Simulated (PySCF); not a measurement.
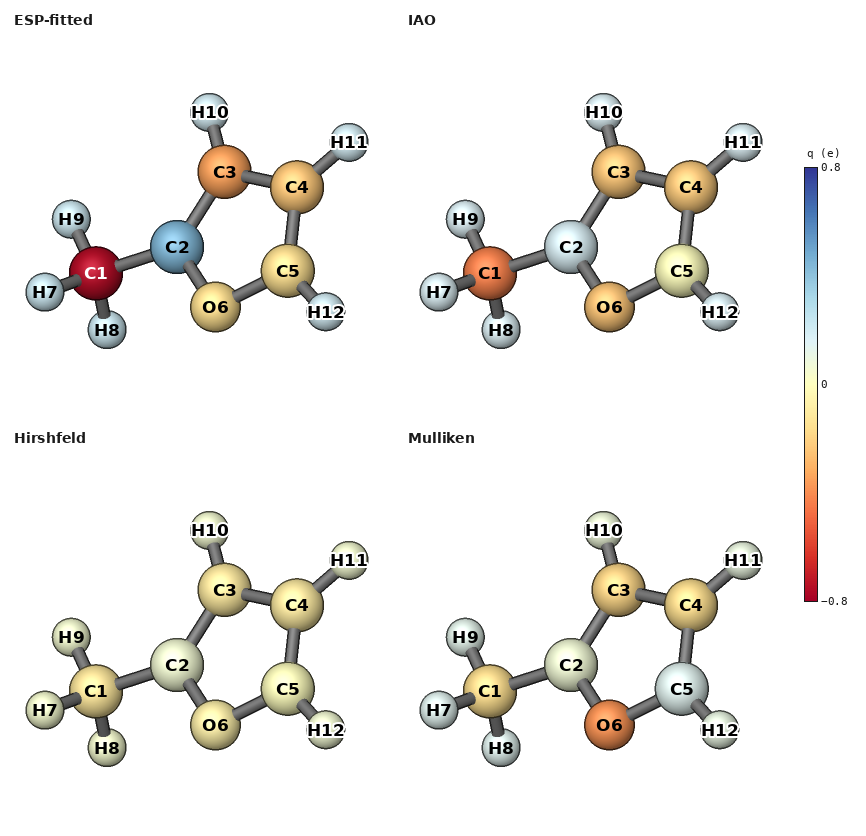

Atomic charges of one calculation by 4 schemes, on one colour scale. The geometry was computed by an optimisation with PBE0-D3(BJ)/def2-SVP. No frequency run is at hand to confirm it as a minimum. Level of theory: PBE0/pcSseg-1 (PySCF 2.14.0).

> Which scheme gives the most polar picture (largest mean size of the charges)?

The ESP-fitted charges are the largest in size here, and the Hirshfeld charges the smallest.

> On which atom do the schemes disagree most?

On C1 (from −0.76 to −0.12 e).

List the charges (e), one line for each set of equivalent atoms.

```json
{"atom": "C1", "ESP-fitted": "−0.76", "IAO": "−0.43", "Hirshfeld": "−0.12", "Mulliken": "−0.16"}
{"atom": "C2", "ESP-fitted": "0.44", "IAO": "0.17", "Hirshfeld": "0.06", "Mulliken": "0.07"}
{"atom": "C3", "ESP-fitted": "−0.35", "IAO": "−0.24", "Hirshfeld": "−0.10", "Mulliken": "−0.19"}
{"atom": "C4", "ESP-fitted": "−0.23", "IAO": "−0.22", "Hirshfeld": "−0.10", "Mulliken": "−0.16"}
{"atom": "C5", "ESP-fitted": "−0.15", "IAO": "0.00", "Hirshfeld": "0.00", "Mulliken": "0.14"}
{"atom": "O6", "ESP-fitted": "−0.16", "IAO": "−0.24", "Hirshfeld": "−0.07", "Mulliken": "−0.38"}
{"atom": "H7, H8", "ESP-fitted": "0.21", "IAO": "0.16", "Hirshfeld": "0.05", "Mulliken": "0.14"}
{"atom": "H9", "ESP-fitted": "0.21", "IAO": "0.16", "Hirshfeld": "0.05", "Mulliken": "0.13"}
{"atom": "H10", "ESP-fitted": "0.19", "IAO": "0.16", "Hirshfeld": "0.05", "Mulliken": "0.08"}
{"atom": "H11", "ESP-fitted": "0.19", "IAO": "0.16", "Hirshfeld": "0.06", "Mulliken": "0.10"}
{"atom": "H12", "ESP-fitted": "0.20", "IAO": "0.17", "Hirshfeld": "0.06", "Mulliken": "0.10"}
```

Run time: the PBE0/pcSseg-1 NMR shielding run behind this (12 atoms in its input) took 11 s (wall time) on one thread of Intel Xeon at 2.3 GHz, with a peak memory of 0.78 GiB. The host was shared, so the time is rough.
